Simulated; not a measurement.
# Structure of Hf

Hf, orthorhombic, space group Cmcm (No. 63), with a = 3.118 Å, b = 11.722 Å and c = 4.909 Å. Cell and atoms were relaxed with PBE.

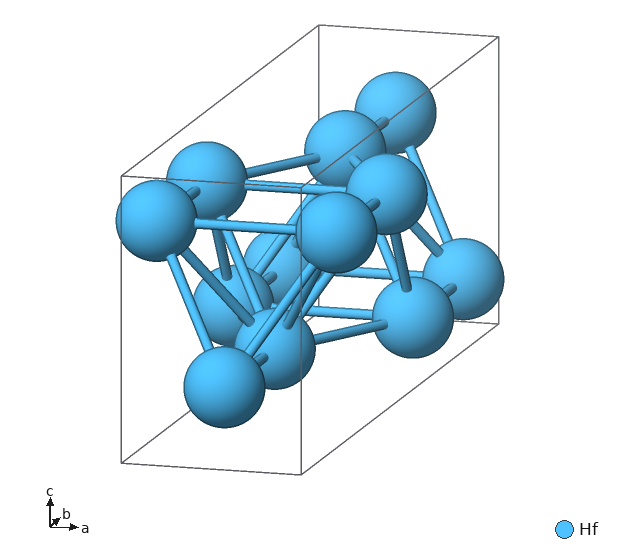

Thin lines mark the conventional cell.

Of the 8 Hf atoms in the cell, 4 have 13 Hf neighbours, 2.98–3.35 Å away. The other 4 have 11 Hf neighbours, 2.91–3.27 Å away.

The conventional cell holds 8 formula units in 179.4 Å³, which makes a density of 13.22 g/cm³. The structure was constructed for the calculation and doesn't come from an experiment.

Run time: 2.2 min on 4 threads of Arm Neoverse V2, shared host (cell relaxation, PBE, Hf, 4 atoms, k-mesh 14×14×10, cutoff 420 eV).
